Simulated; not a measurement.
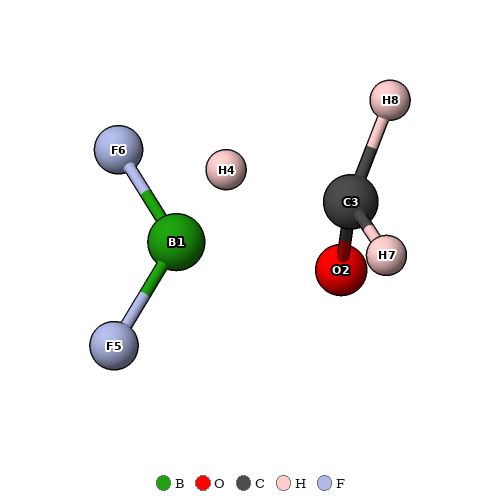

The system is the reacting system CH3BF2O (fragments CH₃BF₂O where the first distance is long, BF₂H + CH₂O where the second is long); the picture shows the reference structure. 
- First axis: distance B1–H4 (bond that forms). Second axis: distance B1–O2 (bond that breaks).
- Relaxed at each point: all other coordinates.
- Grid: 7 × 7 points.
- Points are written as (first, second).
- Energies: kcal/mol, counted from the lowest grid point.
- Energies and slopes of some neighbouring points disagree (a jump in structure or state, or too coarse a mesh). The reference is spin-restricted, so regions where a bond is pulled apart into radicals lie too high.
- Method: RKS r2SCAN0-D4/def2-SVP.

Its coordinates:

```xyz
8

B    -0.5914   -0.1904    0.8091
O     0.7502   -1.0396    0.1043
C     0.6301    0.0230   -0.7034
H    -0.4163    0.8418   -0.2925
F    -0.3058    0.4621    1.9113
F    -1.7645   -0.7259    0.5661
H     1.4263    0.7849   -0.6644
H     0.2712   -0.1560   -1.7306
```

Range: distance B1–H4 (bond that forms) from 1.035 to 2.535 Å; distance B1–O2 (bond that breaks) from 1.350 to 2.550 Å.

What landscape does the calculation give?

Answer. The lowest grid point is at (2.535 Å, 1.350 Å). It lies at the edge of the scanned range, so the true minimum may lie outside. Some other grid points that lie below all their computed neighbours, which need not make them true minima: (1.195 Å, 1.855 Å) (43 kcal/mol higher). The highest grid point, (2.535 Å, 2.550 Å), lies 131 kcal/mol above the lowest.

```
second ↓, first →  1.035  1.195  1.415  1.666  1.939  2.229  2.535
            2.550     56     46     56     79    105    128    131
            2.305     55     45     55     77    102    114    108
            2.073     54     44     53     75     90     87     84
            1.855     54     43     66     64     61     58     56
            1.654     80     57     45     38     33     30     28
            1.478     74     47     30     20     13      9      7
            1.350     76     47     27     15      7      2      0
```

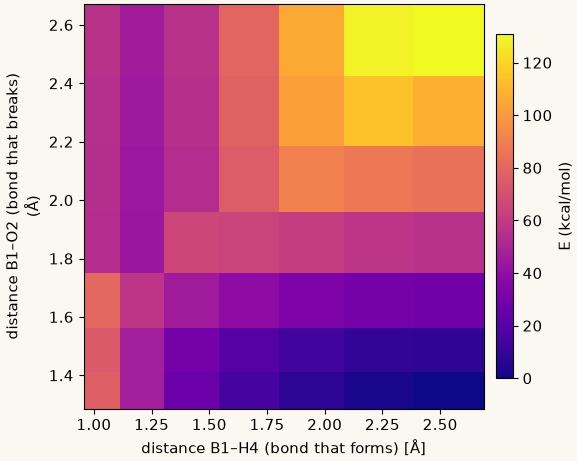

Drawn: one coloured cell a grid point.

Each point was launched as `dft run input.yaml --threads 1 --pin off --max-ram 2560MiB --backend cpu --events-out ev --progress --plain --runs-dir out`. Time for the 49 points that were run: 29 min on 1 thread of Arm Neoverse V2, on a shared host.
